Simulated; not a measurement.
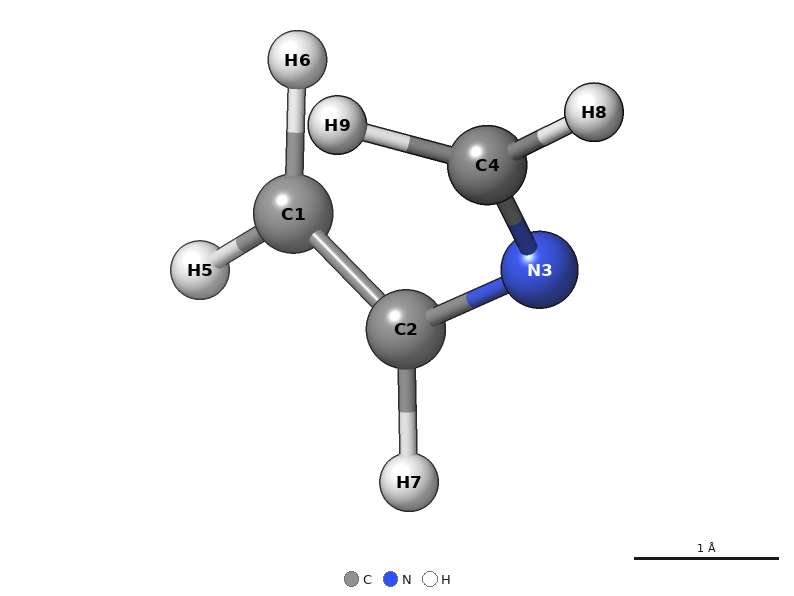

Atoms carry their numbers in the input. The computed structure is the end point of a PBE0-D4/def2-TZVP optimisation. No frequency run is at hand to confirm it as a minimum.

What are the angles C2–C1–H5, C2–C1–H6, C1–C2–N3, C1–C2–H7, N3–C2–H7, C2–N3–C4, N3–C4–H8, N3–C4–H9?

```tsv
angle	degrees
C2–C1–H5	120.6
C2–C1–H6	121.3
C1–C2–N3	125.0
C1–C2–H7	120.9
N3–C2–H7	113.8
C2–N3–C4	119.6
N3–C4–H8	119.2
N3–C4–H9	122.7
```

The PBE0-D4/def2-TZVP run behind this (9 atoms in its input) needed 28 s of wall time on 2 threads of Arm Neoverse V1. The host was shared, and the program was a development build.
